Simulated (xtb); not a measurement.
**Run report: C3H10GeNP, geometry relaxation (part 1 of 3)**

System: C3H10GeNP, SMILES [NH2][GeH]([PH2])[CH]1CC1.
Method: GFN2-xTB, GBSA solvent thf (xtb 6.7.1).

The geometry was optimised with GFN2-xTB.

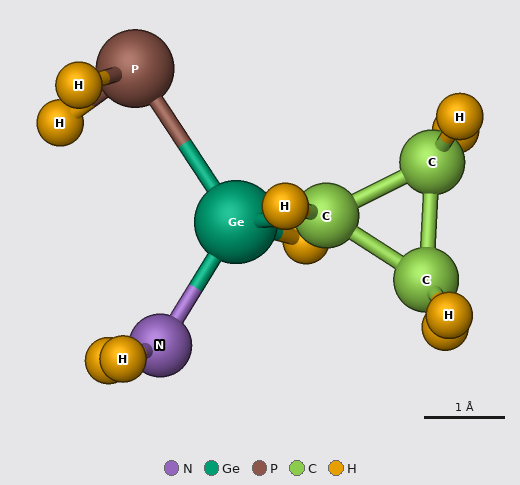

Figure 1. The structure as given in the input (ball-and-stick view, seen at a tilt). Sticks mark near contacts.

## The input (coord)
```
$coord
      0.530219356047     -3.070238034679     -2.946385384472  n
      0.564631268777     -1.683008983853      0.228146635026  ge
      4.351547936221     -2.179043194306      2.473519216306  p
     -0.472015791409      1.864743945258     -0.141332616861  c
     -3.223438131603      2.469172846220     -0.444765940692  c
     -1.910172961294      3.101494104781      1.964521484638  c
      1.048231081330     -4.902195231675     -3.094728885255  h
      1.444582238709     -2.086163155281     -4.303926837880  h
     -1.535988291357     -3.111830906683      1.572630080914  h
      5.716421526993     -0.913739273040      0.624308819793  h
      4.824924330440     -4.508678663483      1.361623261838  h
      0.832254282546      3.073620644443     -1.159328080197  h
     -4.548835343632      0.916441581399     -0.433503172989  h
     -3.748007206538      3.990043328580     -1.701433813568  h
     -1.525386927798      5.061536938504      2.386969759799  h
     -2.348910675649      1.977825156556      3.613666576338  h
$end
```

## File xcontrol
```
$gbsa
   gbsagrid=extreme
$end
```

Machine: 1 thread of Intel Xeon @ 2.50GHz (Skylake/Cascade Lake), 189 GiB of memory available, shared host.

Launch command:
```bash
xtb coord -I xcontrol --opt --gfn2 --gbsa thf -P 1 > run.log
```

## The program's output
```
* xtb version 6.7.1
   ID    Z sym.   atoms
    1    7 n      1
    2   32 ge     2
    3   15 p      3
    4    6 c      4-6
    5    1 h      7-16

           -------------------------------------------------
          |                Calculation Setup                |
           -------------------------------------------------

          program call               : xtb coord -I xcontrol --opt --gfn2 --gbsa thf -P 1
          coordinate file            : coord
          omp threads                :                     1

           -------------------------------------------------
          |                 G F N 2 - x T B                 |
           -------------------------------------------------

      * Hamiltonian:
        H0-scaling (s, p, d)           1.850000    2.230000    2.230000
        zeta-weighting                 0.500000
      * Dispersion:
        s8                             2.700000
        a1                             0.520000
        a2                             5.000000
        s9                             5.000000
      * Repulsion:
        kExp                           1.500000    1.000000
        rExp                           1.000000
      * Coulomb:
        alpha                          2.000000
        third order                    shell-resolved
        anisotropic                    true
        a3                             3.000000
        a5                             4.000000
        cn-shift                       1.200000
        cn-exp                         4.000000
        max-rad                        5.000000

      * Solvation model:               GBSA
        Solvent                        thf
        Parameter file                 internal GFN2-xTB/GBSA
        Dielectric constant                7.6000E+00
        Reference state                gsolv [1 M gas/solution]
        Free energy shift                  3.3994E-03 Eh       2.1331E+00 kcal/mol
        Temperature                        2.9815E+02 K
        Density                            8.8300E-01 kg/L
        Solvent mass                       7.2106E+01 g/mol
        Interaction kernel             Still
        Born radius scaling (c1)           1.5128E+00
        Born radii integrator          GBOBC
        Born offset                        6.0704E-04 a0       1.1471E-03 AA
        H-bond correction              true
        Ion screening                  false
        Surface tension                    1.0000E-05 Eh       1.5569E+01 dyn/cm
        Grid points                              5810 per atom

          ...................................................
          :                      SETUP                      :
          :.................................................:
          :  # basis functions                  46          :
          :  # atomic orbitals                  44          :
          :  # shells                           24          :
          :  # electrons                        36          :
          :  max. iterations                   250          :
          :  Hamiltonian                  GFN2-xTB          :
          :  restarted?                      false          :
          :  GBSA solvation                   true          :
          :  PC potential                    false          :
          :  electronic temp.          300.0000000     K    :
          :  accuracy                    1.0000000          :
          :  -> integral cutoff          0.2500000E+02      :
          :  -> integral neglect         0.1000000E-07      :
          :  -> SCF convergence          0.1000000E-05 Eh   :
          :  -> wf. convergence          0.1000000E-03 e    :
          :  Broyden damping             0.4000000          :
          :  net charge                          0          :
          :  unpaired electrons                  0          :
          ...................................................

 iter      E             dE          RMSdq      gap      omega  full diag
   1    -18.6973881 -0.186974E+02  0.646E+00    3.42       0.0  T
   2    -18.4382364  0.259152E+00  0.795E+00    4.43       1.0  T
   3    -19.0863297 -0.648093E+00  0.278E+00    4.60       1.0  T
   4    -19.0840081  0.232162E-02  0.176E+00    4.53       1.0  T
   5    -19.0892210 -0.521294E-02  0.250E-01    4.49       1.0  T
   6    -19.0892857 -0.646614E-04  0.215E-01    4.51       1.0  T
   7    -19.0893262 -0.405511E-04  0.741E-02    4.51       1.0  T
   8    -19.0893317 -0.551348E-05  0.251E-02    4.50       1.0  T
   9    -19.0893322 -0.465268E-06  0.144E-02    4.50       1.7  T
  10    -19.0893326 -0.364217E-06  0.654E-03    4.50       3.8  T
  11    -19.0893326  0.257810E-08  0.243E-03    4.50      10.3  T
  12    -19.0893326 -0.314448E-07  0.737E-04    4.50      33.9  T
  13    -19.0893326 -0.818805E-09  0.357E-04    4.50      70.0  T

   *** convergence criteria satisfied after 13 iterations ***

         #    Occupation            Energy/Eh            Energy/eV
      -------------------------------------------------------------
         1        2.0000           -0.6545996             -17.8126
       ...           ...                  ...                  ...
        12        2.0000           -0.4437532             -12.0751
        13        2.0000           -0.4290220             -11.6743
        14        2.0000           -0.4241862             -11.5427
        15        2.0000           -0.4205004             -11.4424
        16        2.0000           -0.4128670             -11.2347
        17        2.0000           -0.3976222             -10.8199
        18        2.0000           -0.3654078              -9.9433 (HOMO)
        19                         -0.1998891              -5.4393 (LUMO)
        20                         -0.1957627              -5.3270
        21                         -0.1116132              -3.0371
        22                         -0.0986432              -2.6842
        23                         -0.0582367              -1.5847
       ...                                ...                  ...
        44                          1.3330771              36.2749
      -------------------------------------------------------------
                  HL-Gap            0.1655187 Eh            4.5040 eV
             Fermi-level           -0.2826485 Eh           -7.6913 eV

 SCC (total)                   0 d,  0 h,  0 min,  0.041 sec
 SCC setup                      ...        0 min,  0.009 sec ( 21.080%)
 Dispersion                     ...        0 min,  0.000 sec (  0.554%)
 classical contributions        ...        0 min,  0.000 sec (  0.144%)
 integral evaluation            ...        0 min,  0.005 sec ( 11.108%)
 iterations                     ...        0 min,  0.017 sec ( 41.460%)
 molecular gradient             ...        0 min,  0.010 sec ( 24.976%)
 printout                       ...        0 min,  0.000 sec (  0.584%)

         :::::::::::::::::::::::::::::::::::::::::::::::::::::
         ::                     SUMMARY                     ::
         :::::::::::::::::::::::::::::::::::::::::::::::::::::
         :: total energy             -18.870903672767 Eh    ::
         :: total w/o Gsasa/hb       -18.856627824811 Eh    ::
         :: gradient norm              0.005488722745 Eh/a0 ::
         :: HOMO-LUMO gap              4.503992830613 eV    ::
         ::.................................................::
         :: SCC energy               -19.089280902423 Eh    ::
         :: -> isotropic ES            0.012568211374 Eh    ::
         :: -> anisotropic ES          0.003398910043 Eh    ::
         :: -> anisotropic XC          0.010468085329 Eh    ::
         :: -> dispersion             -0.011154523966 Eh    ::
         :: -> Gsolv                  -0.015120029286 Eh    ::
         ::    -> Gelec               -0.000844181330 Eh    ::
         ::    -> Gsasa               -0.014385045305 Eh    ::
         ::    -> Ghb                 -0.003290167708 Eh    ::
         ::    -> Gshift               0.003399365057 Eh    ::
         :: repulsion energy           0.218377229657 Eh    ::
         :: add. restraining           0.000000000000 Eh    ::
         :: total charge              -0.000000000000 e     ::
         :::::::::::::::::::::::::::::::::::::::::::::::::::::

      -----------------------------------------------------------
     |                   =====================                   |
     |                        A N C O P T                        |
     |                   =====================                   |
     |               Approximate Normal Coordinate               |
     |                Rational Function Optimizer                |
      -----------------------------------------------------------
      -----------------------------------------------------------
     |                   =====================                   |
     |                        A N C O P T                        |
     |                   =====================                   |
     |               Approximate Normal Coordinate               |
     |                Rational Function Optimizer                |
      -----------------------------------------------------------

          ...................................................
          :                      SETUP                      :
          :.................................................:
          :   optimization level            normal          :
          :   max. optcycles                   200          :
          :   ANC micro-cycles                  20          :
          :   degrees of freedom                42          :
          :.................................................:
          :   RF solver                   davidson          :
          :   write xtbopt.log                true          :
          :   linear?                        false          :
          :   energy convergence         0.5000000E-05 Eh   :
          :   grad. convergence          0.1000000E-02 Eh/α :
          :   maxmium RF displ.          1.0000000          :
          :   Hlow (freq-cutoff)         0.1000000E-01      :
          :   Hmax (freq-cutoff)         5.0000000          :
          :   S6 in model hess.         20.0000000          :
          ...................................................

generating ANC from exact Hessian ...
Using Lindh-Hessian (1995)
 Shifting diagonal of input Hessian by    1.0258852716463231E-002
 Lowest  eigenvalues of input Hessian
    0.010000    0.000000    0.000000    0.000000    0.000000    0.000000
    0.000000    0.010795    0.010999    0.011458    0.011659    0.012389
    0.013358    0.014354    0.016960    0.018049    0.024178    0.027759
 Highest eigenvalues
    1.161493    1.215662    1.259173    1.307363    1.345179    1.777892

........................................................................
.............................. CYCLE    1 ..............................
........................................................................

 iter      E             dE          RMSdq      gap      omega  full diag
   1    -19.0893326 -0.190893E+02  0.278E-04    4.50       0.0  T
   2    -19.0893326  0.929248E-10  0.158E-04    4.50     158.6  T
   3    -19.0893326 -0.115108E-11  0.202E-04    4.50     123.8  T
     SCC iter.                  ...        0 min,  0.003 sec
     gradient                   ...        0 min,  0.006 sec
 * total energy  :   -18.8709037 Eh     change        0.9493917E-10 Eh
   gradient norm :     0.0054867 Eh/α   predicted     0.0000000E+00 (-100.00%)
   displ. norm   :     0.0690204 α      lambda       -0.1422021E-03
   maximum displ.:     0.0380234 α      in ANC's #7, #6, #11, ...

........................................................................
.............................. CYCLE    2 ..............................
........................................................................

 iter      E             dE          RMSdq      gap      omega  full diag
   1    -19.0890337 -0.190890E+02  0.181E-01    4.45       0.0  T
   2    -19.0890331  0.659557E-06  0.111E-01    4.45       1.0  T
   3    -19.0889214  0.111613E-03  0.106E-01    4.45       1.0  T
   4    -19.0890481 -0.126667E-03  0.200E-02    4.45       1.3  T
   5    -19.0890481  0.178094E-07  0.843E-03    4.45       3.0  T
   6    -19.0890482 -0.126417E-06  0.359E-03    4.45       7.0  T
   7    -19.0890482 -0.109087E-07  0.124E-03    4.45      20.1  T
   8    -19.0890482 -0.168620E-08  0.510E-04    4.45      49.1  T
   9    -19.0890482 -0.434220E-09  0.283E-04    4.45      88.3  T
     SCC iter.                  ...        0 min,  0.011 sec
     gradient                   ...        0 min,  0.009 sec
 * total energy  :   -18.8709428 Eh     change       -0.3909327E-04 Eh
   gradient norm :     0.0032246 Eh/α   predicted    -0.7143973E-04 (  82.74%)
   displ. norm   :     0.0624759 α      lambda       -0.9533847E-04
   maximum displ.:     0.0430489 α      in ANC's #4, #6, #3, ...
```

Time and hardware: the xtb run behind this (16 atoms in its input) needed 0.32 s of wall time on one thread of Intel Xeon at 2.5 GHz (Skylake/Cascade Lake). The machine was shared with other jobs, which can slow a run.
